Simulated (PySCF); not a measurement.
# PH3: NMR shifts at several levels of theory, part 2 of 2

PySCF 2.14.0. Atoms count from 0. The steps go on from the part before.

## Step 8: Shielding tensors: OPBE/def2-TZVPP

Job settings and geometry (Å):

```
{"job": {"kind": "nmr", "xc": "OPBE", "basis": "def2-TZVPP", "pop": false}, "charge": 0, "multiplicity": 1}
P     -0.001477     0.003466     0.570380
H     -0.558658     1.008622    -0.205648
H      1.158342    -0.016325    -0.189555
H     -0.587973    -0.990990    -0.198030
```

Method: GIAO OPBE/def2-TZVPP NMR shielding, non-relativistic, gas phase.

Output:

```text
coarse grid: 3488 points
cycle   1  E = -343.1126077236  dE = -1.208e-01  |g| = 1.359e-01  |ddm| = 1.262e+00
cycle   2  E = -343.1150843614  dE = -2.477e-03  |g| = 1.133e-01  |ddm| = 3.231e-01
cycle   3  E = -343.1192499577  dE = -4.166e-03  |g| = 2.319e-02  |ddm| = 1.528e-01
cycle   4  E = -343.1193215756  dE = -7.162e-05  |g| = 5.298e-03  |ddm| = 1.712e-02
cycle   5  E = -343.1193294791  dE = -7.903e-06  |g| = 1.251e-03  |ddm| = 4.972e-03
final grid: 28048 points
cycle   6  E = -343.1216667934  dE = -4.793e-05  |g| = 6.659e-03  |ddm| = 4.273e-02
cycle   7  E = -343.1216655923  dE =  1.201e-06  |g| = 7.097e-03  |ddm| = 1.458e-02
cycle   8  E = -343.1216783668  dE = -1.277e-05  |g| = 5.246e-04  |ddm| = 7.271e-03
cycle   9  E = -343.1216784467  dE = -7.986e-08  |g| = 1.480e-04  |ddm| = 4.719e-04
cycle  10  E = -343.1216784530  dE = -6.323e-09  |g| = 1.125e-05  |ddm| = 1.053e-04
cycle  11  E = -343.1216784531  dE = -4.258e-11  |g| = 2.024e-06  |ddm| = 1.771e-05
converged SCF energy = -343.1216784531

GIAO shielding tensors (ppm)
atom      isotropic    diamagn.    paramagn.     s11        s22        s33       span
  0 P      610.877     967.987    -357.110    559.032    636.779    636.820     77.788
  1 H       30.226      30.484      -0.257     25.883     27.020     37.776     11.893
  2 H       30.226      30.481      -0.255     25.883     27.020     37.776     11.893
  3 H       30.224      30.482      -0.257     25.881     27.019     37.773     11.892
```

It took 1.2 s on 1 thread of Intel Xeon at 2.30GHz, shared host.

Key values: σ P0 610.9, H1 30.23 ppm (means over like atoms).

## Step 9: Shielding tensors: KT2/def2-TZVPP

Job settings and geometry (Å):

```
{"job": {"kind": "nmr", "xc": "KT2", "basis": "def2-TZVPP", "pop": false}, "charge": 0, "multiplicity": 1}
P     -0.001477     0.003466     0.570380
H     -0.558658     1.008622    -0.205648
H      1.158342    -0.016325    -0.189555
H     -0.587973    -0.990990    -0.198030
```

With the program's defaults for keys left out, this is: GIAO KT2/def2-TZVPP NMR shielding, non-relativistic, gas phase.

Output:

```text
coarse grid: 3488 points
cycle   1  E = -345.9542726397  dE = -1.131e-01  |g| = 1.738e-01  |ddm| = 1.155e+00
cycle   2  E = -345.9555161763  dE = -1.244e-03  |g| = 1.725e-01  |ddm| = 3.924e-01
cycle   3  E = -345.9631794231  dE = -7.663e-03  |g| = 1.394e-02  |ddm| = 1.909e-01
cycle   4  E = -345.9632331890  dE = -5.377e-05  |g| = 6.721e-03  |ddm| = 1.605e-02
cycle   5  E = -345.9632475860  dE = -1.440e-05  |g| = 3.835e-04  |ddm| = 5.243e-03
cycle   6  E = -345.9632476208  dE = -3.477e-08  |g| = 4.454e-05  |ddm| = 5.238e-04
final grid: 28048 points
cycle   7  E = -345.9725671527  dE = -3.086e-05  |g| = 8.221e-03  |ddm| = 1.601e-02
cycle   8  E = -345.9725672804  dE = -1.277e-07  |g| = 5.660e-03  |ddm| = 8.537e-03
cycle   9  E = -345.9725719541  dE = -4.674e-06  |g| = 1.082e-03  |ddm| = 5.589e-03
cycle  10  E = -345.9725723686  dE = -4.146e-07  |g| = 1.014e-04  |ddm| = 1.212e-03
cycle  11  E = -345.9725723717  dE = -3.043e-09  |g| = 7.261e-06  |ddm| = 7.817e-05
cycle  12  E = -345.9725723717  dE = -1.347e-11  |g| = 7.274e-07  |ddm| = 6.590e-06
converged SCF energy = -345.9725723717

GIAO shielding tensors (ppm)
atom      isotropic    diamagn.    paramagn.     s11        s22        s33       span
  0 P      609.833     970.246    -360.413    559.690    634.884    634.924     75.234
  1 H       30.361      30.226       0.135     26.110     27.178     37.795     11.685
  2 H       30.361      30.224       0.136     26.110     27.178     37.795     11.685
  3 H       30.359      30.224       0.134     26.108     27.176     37.792     11.684
```

Run time: 1.3 s. Hardware: 1 thread of Intel Xeon at 2.30GHz, shared host.

This run: σ P0 609.8, H1 30.36 ppm (means over like atoms).

## Step 10: Nuclear shieldings: KT3/def2-TZVPP

Job settings and geometry (Å):

```
{"job": {"kind": "nmr", "xc": "KT3", "basis": "def2-TZVPP", "pop": false}, "charge": 0, "multiplicity": 1}
P     -0.001477     0.003466     0.570380
H     -0.558658     1.008622    -0.205648
H      1.158342    -0.016325    -0.189555
H     -0.587973    -0.990990    -0.198030
```

Level: GIAO KT3/def2-TZVPP NMR shielding, non-relativistic, gas phase.

Output:

```text
coarse grid: 3488 points
cycle   1  E = -345.7164038250  dE = -1.177e-01  |g| = 1.631e-01  |ddm| = 1.190e+00
cycle   2  E = -345.7182016640  dE = -1.798e-03  |g| = 1.588e-01  |ddm| = 3.958e-01
cycle   3  E = -345.7250391187  dE = -6.837e-03  |g| = 1.274e-02  |ddm| = 1.835e-01
cycle   4  E = -345.7250835351  dE = -4.442e-05  |g| = 6.556e-03  |ddm| = 1.522e-02
cycle   5  E = -345.7250972040  dE = -1.367e-05  |g| = 5.167e-04  |ddm| = 5.436e-03
cycle   6  E = -345.7250972768  dE = -7.287e-08  |g| = 4.352e-05  |ddm| = 7.447e-04
final grid: 28048 points
cycle   7  E = -345.7338266293  dE = -3.051e-05  |g| = 4.935e-03  |ddm| = 1.915e-02
cycle   8  E = -345.7338275251  dE = -8.957e-07  |g| = 1.641e-03  |ddm| = 2.441e-03
cycle   9  E = -345.7338277109  dE = -1.859e-07  |g| = 3.300e-04  |ddm| = 1.157e-03
cycle  10  E = -345.7338277480  dE = -3.704e-08  |g| = 1.995e-05  |ddm| = 3.570e-04
cycle  11  E = -345.7338277480  dE = -5.861e-11  |g| = 3.538e-06  |ddm| = 1.450e-05
converged SCF energy = -345.7338277480

GIAO shielding tensors (ppm)
atom      isotropic    diamagn.    paramagn.     s11        s22        s33       span
  0 P      603.283     969.327    -366.044    556.822    626.494    626.534     69.712
  1 H       30.485      30.619      -0.134     26.291     27.400     37.764     11.474
  2 H       30.485      30.617      -0.132     26.291     27.399     37.764     11.474
  3 H       30.483      30.617      -0.134     26.289     27.398     37.762     11.473
```

Run time: 1.2 s. Hardware: 1 thread of Intel Xeon at 2.30GHz, shared host.

This run: σ P0 603.3, H1 30.48 ppm (means over like atoms).

## Step 11: Nuclear shieldings: B97-D/def2-TZVPP

Job settings and geometry (Å):

```
{"job": {"kind": "nmr", "xc": "B97-D", "basis": "def2-TZVPP", "pop": false}, "charge": 0, "multiplicity": 1}
P     -0.001477     0.003466     0.570380
H     -0.558658     1.008622    -0.205648
H      1.158342    -0.016325    -0.189555
H     -0.587973    -0.990990    -0.198030
```

Method: GIAO B97-D/def2-TZVPP NMR shielding, non-relativistic, gas phase.

Output:

```text
coarse grid: 3488 points
cycle   1  E = -343.1548382233  dE = -1.190e-01  |g| = 1.351e-01  |ddm| = 1.184e+00
cycle   2  E = -343.1569580780  dE = -2.120e-03  |g| = 1.246e-01  |ddm| = 3.372e-01
cycle   3  E = -343.1616146417  dE = -4.657e-03  |g| = 1.922e-02  |ddm| = 1.537e-01
cycle   4  E = -343.1616601306  dE = -4.549e-05  |g| = 5.850e-03  |ddm| = 1.353e-02
cycle   5  E = -343.1616700970  dE = -9.966e-06  |g| = 1.276e-03  |ddm| = 5.681e-03
final grid: 28048 points
cycle   6  E = -343.1585774074  dE = -1.437e-05  |g| = 1.615e-03  |ddm| = 1.748e-02
cycle   7  E = -343.1585775229  dE = -1.155e-07  |g| = 9.247e-04  |ddm| = 1.218e-03
cycle   8  E = -343.1585776891  dE = -1.662e-07  |g| = 2.456e-04  |ddm| = 6.837e-04
cycle   9  E = -343.1585777088  dE = -1.970e-08  |g| = 4.952e-05  |ddm| = 2.483e-04
cycle  10  E = -343.1585777096  dE = -7.582e-10  |g| = 1.479e-05  |ddm| = 6.713e-05
converged SCF energy = -343.1585777096

GIAO shielding tensors (ppm)
atom      isotropic    diamagn.    paramagn.     s11        s22        s33       span
  0 P      581.073     968.058    -386.985    533.080    605.048    605.092     72.012
  1 H       30.428      30.398       0.030     26.298     27.433     37.555     11.257
  2 H       30.428      30.396       0.032     26.297     27.432     37.555     11.258
  3 H       30.426      30.396       0.030     26.296     27.431     37.552     11.257
```

Run time: 1.2 s. Hardware: 1 thread of Intel Xeon at 2.30GHz, shared host.

In short: σ P0 581.1, H1 30.43 ppm (means over like atoms).

## Step 12: Shielding tensors: B3LYP/def2-TZVPP

Job settings and geometry (Å):

```
{"job": {"kind": "nmr", "xc": "B3LYP", "basis": "def2-TZVPP", "pop": false}, "charge": 0, "multiplicity": 1}
P     -0.001477     0.003466     0.570380
H     -0.558658     1.008622    -0.205648
H      1.158342    -0.016325    -0.189555
H     -0.587973    -0.990990    -0.198030
```

Method: GIAO B3LYP/def2-TZVPP NMR shielding, non-relativistic, gas phase.

Output:

```text
coarse grid: 3488 points
cycle   1  E = -343.1761405240  dE = -1.413e-01  |g| = 1.088e-01  |ddm| = 1.162e+00
cycle   2  E = -343.1779482703  dE = -1.808e-03  |g| = 6.553e-02  |ddm| = 2.175e-01
cycle   3  E = -343.1793137082  dE = -1.365e-03  |g| = 2.229e-02  |ddm| = 9.848e-02
cycle   4  E = -343.1793948928  dE = -8.118e-05  |g| = 2.186e-03  |ddm| = 1.816e-02
cycle   5  E = -343.1793957411  dE = -8.482e-07  |g| = 7.762e-04  |ddm| = 1.820e-03
final grid: 28048 points
cycle   6  E = -343.1761447674  dE = -4.915e-06  |g| = 7.297e-04  |ddm| = 1.103e-02
cycle   7  E = -343.1761448124  dE = -4.501e-08  |g| = 3.851e-04  |ddm| = 1.071e-03
cycle   8  E = -343.1761448565  dE = -4.410e-08  |g| = 1.426e-04  |ddm| = 4.764e-04
cycle   9  E = -343.1761448608  dE = -4.333e-09  |g| = 8.711e-06  |ddm| = 1.171e-04
cycle  10  E = -343.1761448608  dE = -7.560e-12  |g| = 2.573e-06  |ddm| = 8.370e-06
converged SCF energy = -343.1761448608

GIAO shielding tensors (ppm)
atom      isotropic    diamagn.    paramagn.     s11        s22        s33       span
  0 P      576.044     967.314    -391.270    528.922    599.583    599.627     70.706
  1 H       30.423      30.281       0.142     26.273     27.362     37.634     11.361
  2 H       30.423      30.280       0.143     26.273     27.362     37.634     11.361
  3 H       30.421      30.279       0.142     26.271     27.360     37.631     11.360
```

Wall time 0.98 s (1 thread of Intel Xeon at 2.30GHz, shared host).

Key values: σ P0 576.0, H1 30.42 ppm (means over like atoms).

## Step 13: Shielding tensors: mPW1PW91/def2-TZVPP

Job settings and geometry (Å):

```
{"job": {"kind": "nmr", "xc": "mPW1PW91", "basis": "def2-TZVPP", "pop": false}, "charge": 0, "multiplicity": 1}
P     -0.001477     0.003466     0.570380
H     -0.558658     1.008622    -0.205648
H      1.158342    -0.016325    -0.189555
H     -0.587973    -0.990990    -0.198030
```

With the program's defaults for keys left out, this is: GIAO mPW1PW91/def2-TZVPP NMR shielding, non-relativistic, gas phase.

Output:

```text
coarse grid: 3488 points
cycle   1  E = -343.1659121544  dE = -1.462e-01  |g| = 9.962e-02  |ddm| = 1.172e+00
cycle   2  E = -343.1677263170  dE = -1.814e-03  |g| = 5.534e-02  |ddm| = 1.838e-01
cycle   3  E = -343.1686896074  dE = -9.633e-04  |g| = 1.833e-02  |ddm| = 7.990e-02
cycle   4  E = -343.1687468445  dE = -5.724e-05  |g| = 1.742e-03  |ddm| = 1.441e-02
cycle   5  E = -343.1687474379  dE = -5.935e-07  |g| = 5.254e-04  |ddm| = 1.787e-03
final grid: 28048 points
cycle   6  E = -343.1674832908  dE = -7.191e-06  |g| = 2.952e-03  |ddm| = 1.515e-02
cycle   7  E = -343.1674836975  dE = -4.067e-07  |g| = 1.933e-03  |ddm| = 3.157e-03
cycle   8  E = -343.1674842588  dE = -5.613e-07  |g| = 1.425e-04  |ddm| = 1.636e-03
cycle   9  E = -343.1674842656  dE = -6.742e-09  |g| = 2.455e-05  |ddm| = 1.580e-04
cycle  10  E = -343.1674842657  dE = -1.506e-10  |g| = 5.627e-06  |ddm| = 1.680e-05
converged SCF energy = -343.1674842657

GIAO shielding tensors (ppm)
atom      isotropic    diamagn.    paramagn.     s11        s22        s33       span
  0 P      591.784     967.739    -375.955    542.943    616.183    616.226     73.283
  1 H       30.298      30.282       0.016     26.043     27.126     37.726     11.683
  2 H       30.298      30.280       0.018     26.042     27.126     37.726     11.683
  3 H       30.296      30.280       0.016     26.041     27.124     37.723     11.683
```

Run time: 0.99 s. Hardware: 1 thread of Intel Xeon at 2.30GHz, shared host.

Key values: σ P0 591.8, H1 30.30 ppm (means over like atoms).

## Step 14: Run by run: NMR shifts

Isotropic shieldings (ppm), means over like atoms, with basis size and wall time:

| run | H1 | P0 | functions | time |
| --- | --- | --- | --- | --- |
| PW91/def2-SVPD | 30.63 | 654.9 | 48 | 0.66 s |
| HF/def2-TZVPP | 30.46 | 597.1 | 84 | 0.33 s |
| LDA/def2-TZVPP | 29.91 | 596.7 | 84 | 0.77 s |
| PBE/def2-TZVPP | 30.28 | 590.5 | 84 | 1.1 s |
| BLYP/def2-TZVPP | 30.48 | 568.9 | 84 | 1.1 s |
| BP86/def2-TZVPP | 30.32 | 584.7 | 84 | 1.1 s |
| OPBE/def2-TZVPP | 30.23 | 610.9 | 84 | 1.2 s |
| KT2/def2-TZVPP | 30.36 | 609.8 | 84 | 1.3 s |
| KT3/def2-TZVPP | 30.48 | 603.3 | 84 | 1.2 s |
| B97-D/def2-TZVPP | 30.43 | 581.1 | 84 | 1.2 s |
| B3LYP/def2-TZVPP | 30.42 | 576.0 | 84 | 0.98 s |
| mPW1PW91/def2-TZVPP | 30.30 | 591.8 | 84 | 0.99 s |

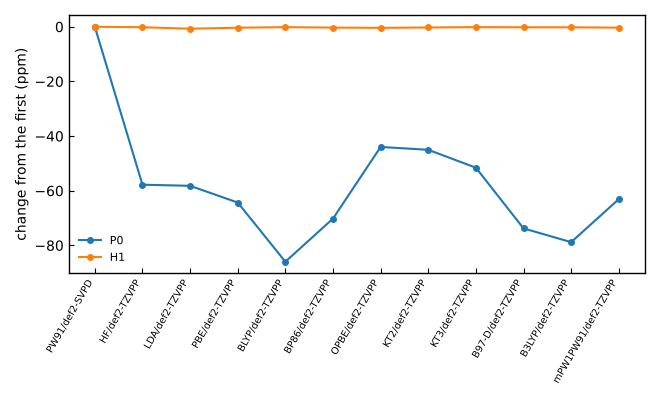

How the tabulated atoms move from run to run.

## Step 15: Summary of results

The summary covers parts 1 to 2.

| quantity | value |
| --- | --- |
| ¹H shifts against TMS (PW91/def2-SVPD, means over atoms taken as alike) | 1.17 ppm |
| shieldings of P (PW91/def2-SVPD) | P0 654.9 ppm |
| range of the shielding of P0 | 568.9 to 654.9 ppm |

Single values in the summary come from the first run of each kind that ended normally (PW91/def2-SVPD), which need not be the best level. At PW91/def2-SVPD: Shielding is most anisotropic at P0 (span 78 ppm, paramagnetic term -305 ppm). Across the 12 runs the shielding of P0 moves most, between 568.9 (BLYP/def2-TZVPP) and 654.9 ppm (PW91/def2-SVPD).
